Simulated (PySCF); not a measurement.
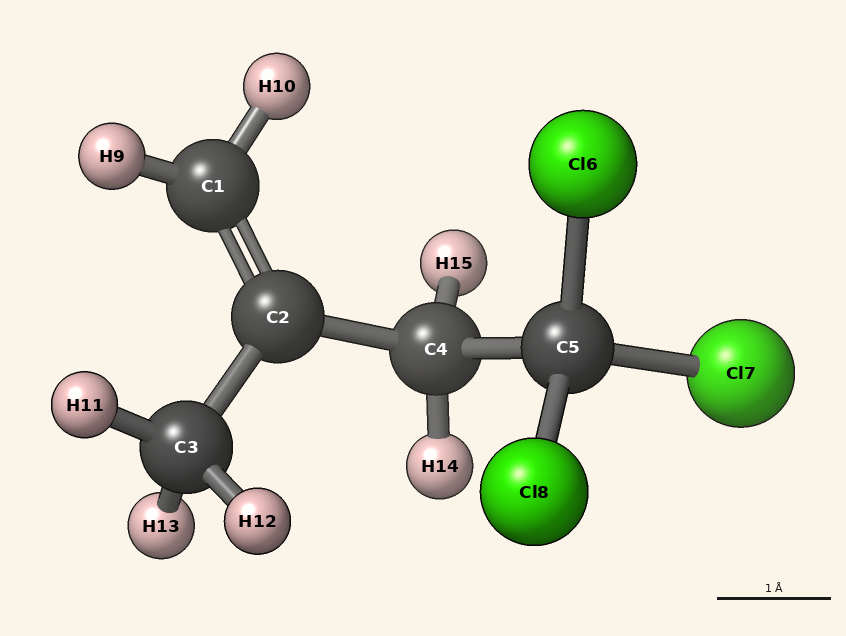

Orthographic view with a scale bar. Geometry: a frame of a GFN2-xTB molecular-dynamics simulation, not a minimum.

Give an XYZ file in the frame of the picture: x to the right, y up, z towards the viewer, origin at the mean of the atomic positions.

```xyz
15
C5H7Cl3
C   -1.27   1.37  -0.35
C   -0.69   0.21  -0.17
C   -1.50  -0.96   0.37
C    0.72  -0.08  -0.72
C    1.89  -0.07   0.37
Cl   2.03   1.56   1.09
Cl   3.44  -0.30  -0.47
Cl   1.60  -1.35   1.48
H   -2.16   1.64   0.08
H   -0.70   2.26  -0.62
H   -2.41  -0.58   0.92
H   -0.87  -1.61   1.03
H   -1.73  -1.65  -0.39
H    0.76  -1.12  -1.05
H    0.88   0.68  -1.55
```

The PBE0/pcSseg-1 NMR shielding run behind this (15 atoms in its input) took 26 s of wall time on one thread of Intel Xeon 6975P-C, with a peak memory of 0.88 GiB. The host was shared with other jobs, which can slow a run.
